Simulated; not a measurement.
C4H6O2

```yaml
atoms:
  - { symbol: C, position_ang: [-2.1884, 1.1735, 0.0332] }
  - { symbol: C, position_ang: [-0.8980, 1.0686, 0.3174] }
  - { symbol: C, position_ang: [-0.1323, -0.1265, -0.0959] }
  - { symbol: O, position_ang: [-0.5731, -1.0716, -0.6964] }
  - { symbol: O, position_ang: [1.1476, -0.0257, 0.2907] }
  - { symbol: C, position_ang: [1.9730, -1.1298, -0.0603] }
  - { symbol: H, position_ang: [-2.6925, 0.3794, -0.5066] }
  - { symbol: H, position_ang: [-2.7656, 2.0414, 0.3277] }
  - { symbol: H, position_ang: [-0.3561, 1.8382, 0.8546] }
  - { symbol: H, position_ang: [1.9983, -1.2612, -1.1431] }
  - { symbol: H, position_ang: [2.9649, -0.8933, 0.3183] }
  - { symbol: H, position_ang: [1.5991, -2.0484, 0.3945] }
```

Geometry: PBE0-D4/def2-TZVP.

All numbers below come from isolated molecule in a Gaussian basis; Hartree-Fock.

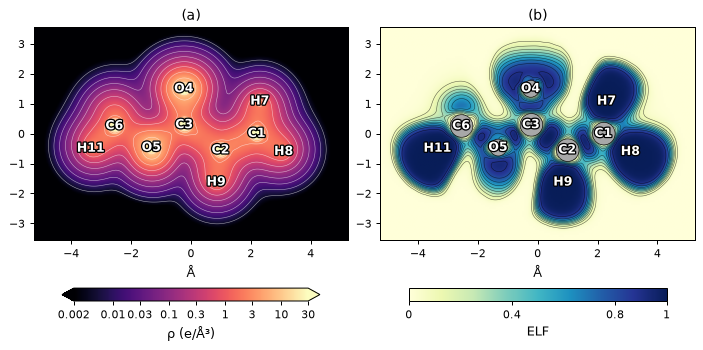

Figure 1. (a) total electron density; (b) electron localisation function on the plane of atoms C2, C3 and O4. Grey discs cover the atomic cores in the ELF map.

Q: Interpret the plot.

A:
- Atoms in the plane: C, O and H.
- C–O (1.20 Å): ρ at the midpoint is about 3.4 e/Å³; the ELF peaks at about 0.85 between the atoms; a short, multiple covalent bond.
- C–C (1.33 Å): ρ is about 2.4 e/Å³ halfway; the ELF peaks at about 0.95 between the atoms: a short, multiple covalent bond.
- C–H (1.08 Å): the density is about 2 e/Å³ at the midpoint; the ELF climbs to about 1 towards the hydrogen, as it does in any bond to H; an ordinary covalent bond to hydrogen.
- C–O (1.34 Å): ρ is about 2.5 e/Å³ halfway; the ELF peaks at about 0.95 between the atoms, as expected for a polar covalent bond.
- C–C (1.48 Å): the density is about 1.9 e/Å³ at the midpoint; the ELF peaks at about 1 between the atoms: a shared electron pair.
- The ELF also peaks beside O5 and O4, away from the bonds: lone-pair regions.

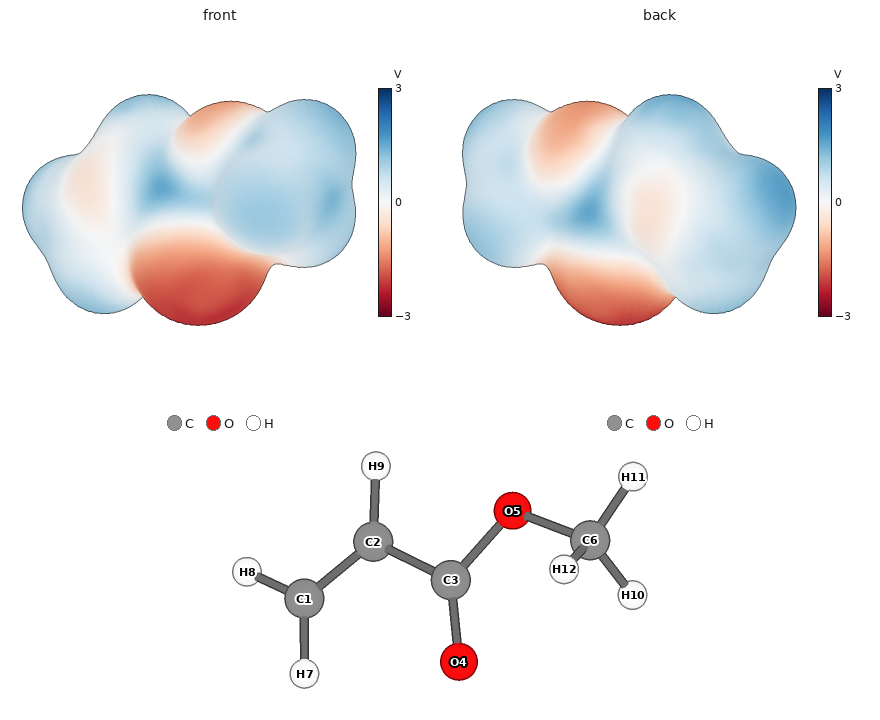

Figure 2. The electrostatic potential painted on the density surface at 0.004 e/bohr³, seen from the front and from behind; red is negative and blue positive. The bare structure is drawn below in the same view.

Q: Which sites attract a positive test charge, and which a negative one?

A: A positive charge is drawn to the negative regions and a negative charge to the positive ones. The most negative region (about −2.2 V, or −51 kcal/mol for a unit charge) lies over O4, the most positive (about +1.6 V, or +37 kcal/mol for a unit charge) over C3 and H8. O4 is a likely acceptor of a hydrogen bond.

Q: What dipole moment does the calculation give?

A: Its dipole moment is 1.58 D.

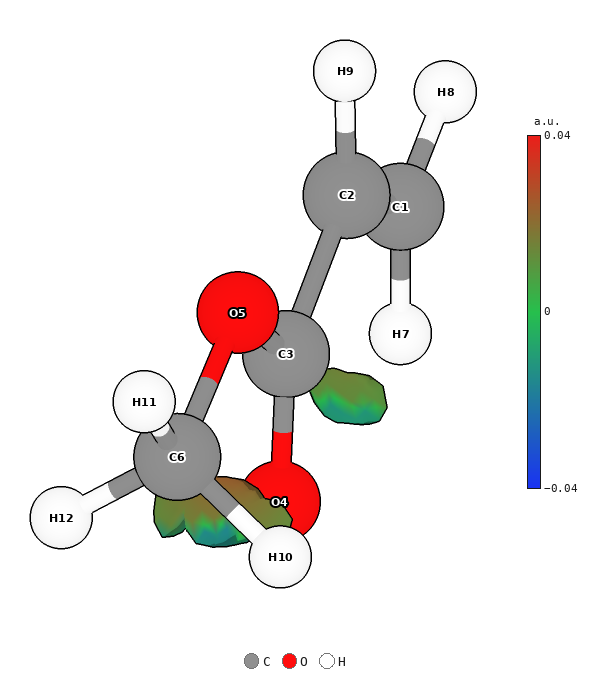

Figure 3. Non-covalent interaction (NCI) plot: the surface where the reduced density gradient is 0.5, for densities under 0.05 a.u., coloured by sign(λ₂)ρ; seen at an oblique angle.

Q: Which non-covalent interactions does the plot reveal?

A: Between C6 and H10 on one side and O4 and C3 on the other: a weak contact (green); near H7, O4 and C1: mostly steric crowding (olive to red).

The run behind this (12 atoms in its input) took 8.4 s (wall time) on one thread of Arm Neoverse V2. Launch command: `dft run run.yaml --threads 1 --pin off --max-ram 2610MiB --events-out events.jsonl --progress --plain --runs-dir runs`. The host was shared, so the time is rough. The program was a development build.
